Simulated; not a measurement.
System: CeAg₃, space group Pm-3m (No. 221), 4 atoms in the cell, AuCu3 type.

```xyz
4
Lattice="4.4996 0.0000 0.0000 0.0000 4.4996 0.0000 0.0000 0.0000 4.4996" Properties=species:S:1:pos:R:3 pbc="T T T"
Ce    0.0000    0.0000    0.0000
Ag    0.0000    2.2498    2.2498
Ag    2.2498    2.2498    0.0000
Ag    2.2498    0.0000    2.2498
```

Computed with an electronic-structure code: DFT PBE+U, scalar-relativistic, plane waves, PAW, Ueff = 5 eV on Ce f, spin-polarised, 6×6×6 k mesh, 420 eV cutoff.

How will the Ce f shell be filled?

Counting eigenvalues over 0.6 as filled, Ce has 1 filled f state (f¹), 1 up and 0 down; the eigenvalues sum to 1.1.

The run may have settled in a state above the lowest, so this need not be the ground state. The structure was built from a prototype or by substitution, so it need not be a known phase. The occupations of the open shells lower the symmetry of the state.

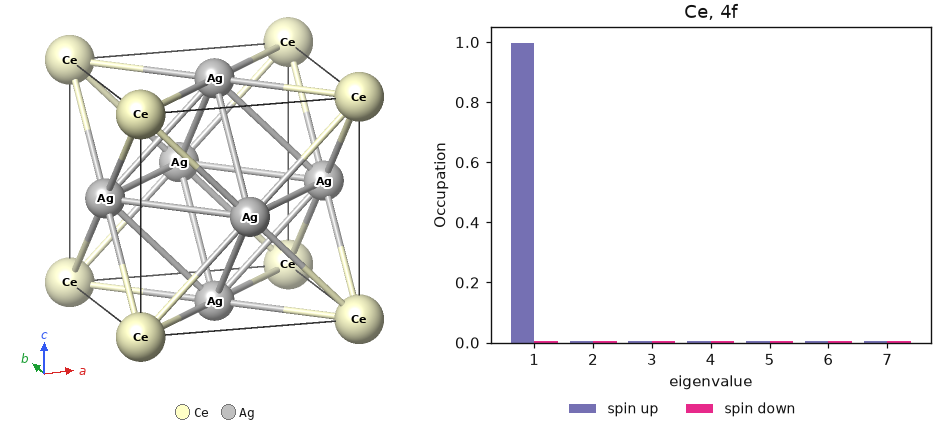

Eigenvalues of the local occupation matrix of the f shell (Löwdin-orthogonalised atomic projectors). The structure is drawn too.

The PBE+U single point behind this (4 atoms in its input) took 21 s of wall time on 2 threads of Arm Neoverse V2, with a peak memory of 0.62 GiB. Launch command: `dft run input.yaml --threads 2 --pin off --max-ram 2662MiB --backend cpu --events-out ev --progress --plain --runs-dir out`. The host was shared, and the program was a development build.
